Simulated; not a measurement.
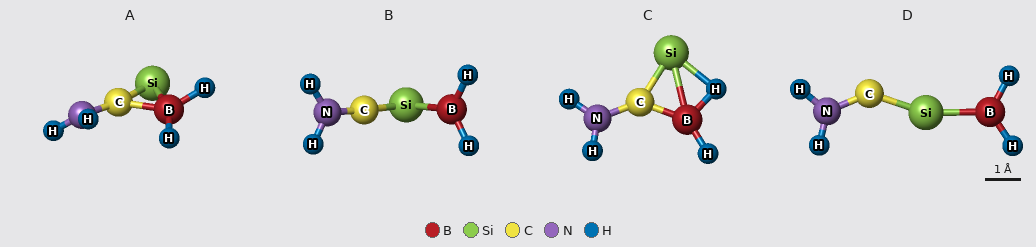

4 geometries from one relaxation of CH₄BNSi, in shuffled order. The picture is a ball-and-stick view, seen face on.

Level of theory: RKS PBE0-D4/def2-TZVP. Settings: force threshold 0.005 eV/Å; at most 200 steps.

Put them in the order of the run, from the start to the converged end.

D, B, A, C. They are steps 0, 11, 23, 33, at +2.846 eV, +2.036 eV, +0.724 eV relative to the last. An H atom moves most after the best rigid fit: 2.33 Å. By element the largest moves are H 2.33 Å, Si 1.80 Å, B 1.31 Å, C 0.90 Å, N 0.88 Å. Some distances before and after: B–C 3.541 → 1.462 Å, H–Si 2.631 → 1.694 Å, B–Si 1.856 → 2.095 Å, B–H 1.181 → 1.275 Å. New bonds form, among them: B–C (3.54 → 1.46 Å). Among the angles between lasting bonds that change: B–Si–C 160.7° → 43.4°, Si–B–H 118.3° → 53.9°, Si–B–H 123.0° → 162.4°. The energy falls by 2.846 eV in 32 accepted moves (33 points after the start). Largest force component: 1.7 eV/Å at the start, 0.0046 eV/Å at the end. The line search rejected the trial step at point 29 of the run. The run took 110 s on 2 threads of Arm Neoverse V1 (shared host).
